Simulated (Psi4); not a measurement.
# SnH3 (SMILES [SnH3]) at UBLYP/def2-TZVP (core potential)

Aim: the vertical doublet–quartet gap of SnH3 at UBLYP/def2-TZVP (core potential), from 2 runs. Input form: a Python script.

The results are computed with Psi4 1.11.

1 further run of the same task is left out (set aside as unsound or not needed).

## 1. The structure to begin with

The species is SnH3 (4 atoms), meant as a doublet with charge 0. SMILES: `[SnH3]`. The coordinates come from a PBE0-D4/def2-TZVP relaxation.

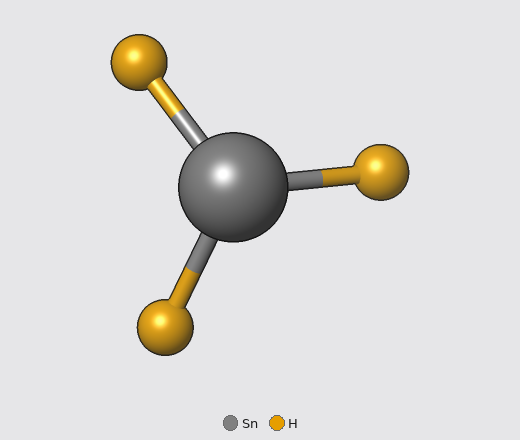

Viewed from a chosen angle; tin grey, hydrogen amber.

## 2. The energy at UBLYP/def2-TZVP (core potential)

Input file h3sn.xyz:

```xyz
4
H3Sn
Sn     0.280200    -0.211600    -0.271700
H      1.055200     0.011000     1.241700
H     -1.125000    -1.172200    -0.064000
H     -0.154900     1.312500    -0.926300
```

Input file run.py:

```python
import psi4

psi4.set_memory('1600 MB')
psi4.set_num_threads(1)
psi4.core.set_output_file('psi4.out', False)

with open('h3sn.xyz') as f:
    atoms = ''.join(f.readlines()[2:])
molecule = psi4.geometry('0 2\n' + atoms + 'symmetry c1')

psi4.set_options({
    'basis': 'def2-TZVP',
    'reference': 'uks',
    'puream': True,
    'e_convergence': 1e-09,
    'd_convergence': 1e-08,
    'scf_type': 'pk',
    'dft_radial_points': 99,
    'dft_spherical_points': 590,
    'maxiter': 200,
})

result = psi4.energy("blyp")
print(f'blyp energy: {result:.10f} Eh')
```

Started as:

```
python run.py
```

psi4.out:

```text
[...]
    !!!  WARNING: ECP capability is in beta. Please check occupations closely.  !!!
[...]
  Running in c1 symmetry.
[...]
  Nuclear repulsion =   20.933398960836097
[...]
  Multiplicity = 2
[...]
  Nalpha       = 13
  Nbeta        = 12
[...]
    Number of basis functions: 68
[...]
 WARNING: Atomic UHF is not converging! Try casting from a smaller basis or call Rob at CCMST.
   -------------------------
[...]
   @UKS iter   1:  -215.76817004413130   -9.51050e-01   9.63651e-03 DIIS/ADIIS
[...]
   @UKS iter  11:  -215.97925845233203   -2.33058e-12   5.69532e-09 DIIS
[...]
   @S^2 Observed:                7.507577610E-01
[...]
    Orbital Energies [Eh]
    ---------------------
    Alpha Occupied:
       1A     -4.893708     2A     -3.275004     3A     -3.270068
       4A     -3.270068     5A     -0.934984     6A     -0.934983
       7A     -0.934683     8A     -0.930084     9A     -0.930083
      10A     -0.462967    11A     -0.292394    12A     -0.292392
      13A     -0.181922
    Alpha Virtual:
      14A     -0.012830    15A      0.001677    16A      0.001679
      17A      0.077979    18A      0.077980    19A      0.083454
      20A      0.121322    21A      0.136079    22A      0.136079
      23A      0.231977    24A      0.271240    25A      0.271241
[...]
  @UKS Final Energy:  -215.97925845233203
   => Energetics <=
    Nuclear Repulsion Energy =             20.9333989608360973
    One-Electron Energy =                -419.4803557050047402
    Two-Electron Energy =                 201.6024240747547083
    DFT Exchange-Correlation Energy =     -19.0347257829180982
    Empirical Dispersion Energy =           0.0000000000000000
    VV10 Nonlocal Energy =                  0.0000000000000000
    Total Energy =                       -215.9792584523320329
[...]
 Multipole Moments:
 ------------------------------------------------------------------------------------
     Multipole            Electronic (a.u.)      Nuclear  (a.u.)        Total (a.u.)
 ------------------------------------------------------------------------------------
 L = 1.  Multiply by 2.5417464519 to convert [e a0] to [Debye]
 Dipole X            :          1.6850168           -1.6005023            0.0845144
 Dipole Y            :         -1.2434320            1.1810334           -0.0623986
 Dipole Z            :         -1.6869137            1.6023052           -0.0846084
 Magnitude           :                                                    0.1348883
[...]
```

On the terminal:

```text
blyp energy: -215.9792584523 Eh
```

It took 7.5 s on 1 thread of Intel Xeon 6975P-C (Granite Rapids), shared host; peak memory 0.67 GiB.

## 3. The quartet: energy and forces at UBLYP/def2-TZVP (core potential)

h3sn.xyz is that of step 2.

Input file job.py:

```python
import psi4

psi4.set_memory('1600 MB')
psi4.set_num_threads(1)
psi4.core.set_output_file('run.log', False)

with open('h3sn.xyz') as f:
    atoms = ''.join(f.readlines()[2:])
mol = psi4.geometry('0 4\n' + atoms + 'symmetry c1\nno_reorient\nno_com')

psi4.set_options({
    'reference': 'uks',
    'puream': True,
    'e_convergence': 1e-09,
    'd_convergence': 1e-08,
    'scf_type': 'pk',
    'dft_radial_points': 99,
    'dft_spherical_points': 590,
    'maxiter': 200,
})

result = psi4.gradient("blyp/def2-TZVP")
print('gradient / Eh bohr^-1')
print(result.np.round(6))
```

Started as:

```
python job.py
```

run.log, cut to the lines that bear on the results:

```text
[...]
    !!!  WARNING: ECP capability is in beta. Please check occupations closely.  !!!
[...]
  Running in c1 symmetry.
[...]
  Nuclear repulsion =   20.933398960836097
[...]
  Multiplicity = 4
[...]
  Nalpha       = 14
  Nbeta        = 11
[...]
    Number of basis functions: 68
[...]
 WARNING: Atomic UHF is not converging! Try casting from a smaller basis or call Rob at CCMST.
   -------------------------
[...]
   @UKS iter   1:  -215.49904286094113   -7.08738e-01   9.86799e-03 ADIIS/DIIS
[...]
   @UKS iter  26:  -215.72616017513437   -1.50635e-12   1.93830e-09 DIIS
[...]
   @S^2 Observed:                3.753858602E+00
[...]
  @UKS Final Energy:  -215.72616017513437
   => Energetics <=
    Nuclear Repulsion Energy =             20.9333989608360973
    One-Electron Energy =                -418.7193542919600304
    Two-Electron Energy =                 201.0813694979425179
    DFT Exchange-Correlation Energy =     -19.0215743419529382
    Empirical Dispersion Energy =           0.0000000000000000
    VV10 Nonlocal Energy =                  0.0000000000000000
    Total Energy =                       -215.7261601751343676
[...]
 Multipole Moments:
 ------------------------------------------------------------------------------------
     Multipole            Electronic (a.u.)      Nuclear  (a.u.)        Total (a.u.)
 ------------------------------------------------------------------------------------
 L = 1.  Multiply by 2.5417464519 to convert [e a0] to [Debye]
 Dipole X            :        -11.4464518           11.2244063           -0.2220456
 Dipole Y            :          8.0903023           -8.5111375           -0.4208351
 Dipole Z            :         10.6917931          -10.8205718           -0.1287787
 Magnitude           :                                                    0.4929406
[...]
  -Total Gradient:
     Atom            X                  Y                   Z
    ------   -----------------  -----------------  -----------------
       1       -0.060916218845    -0.048248277249     0.005029473272
       2       -0.024814054570     0.003471949339    -0.023401525053
       3        0.084284779511     0.069570781175    -0.005291413822
       4        0.001446844530    -0.024797514113     0.023662305011
[...]
```

The script printed:

```text
gradient / Eh bohr^-1
[[-0.060916 -0.048248  0.005029]
 [-0.024814  0.003472 -0.023402]
 [ 0.084285  0.069571 -0.005291]
 [ 0.001447 -0.024798  0.023662]]
```

Run time: 17 s. Hardware: 1 thread of Intel Xeon 6975P-C (Granite Rapids), shared host; peak memory 0.67 GiB.

## 4. Results

Level: UBLYP/def2-TZVP (core potential).

| quantity | value |
| --- | --- |
| doublet: total energy | -215.97926 Eh |
| doublet: dipole moment | 0.34 D |
| doublet: HOMO energy (highest over α and β) | -4.95 eV |
| doublet: LUMO energy (lowest over α and β) | -4.03 eV |
| doublet: ⟨S²⟩ | 0.751 |
| quartet: total energy | -215.72616 Eh |
| quartet: dipole moment | 1.25 D |
| quartet: HOMO energy (highest over α and β) | -1.38 eV |
| quartet: ⟨S²⟩ | 3.754 |
| quartet: largest force on an atom | 5.626 eV/Å |
| vertical energy of the quartet above the doublet | 6.887 eV |

What this shows: At this shape the quartet lies 6.89 eV (665 kJ/mol) above the doublet.
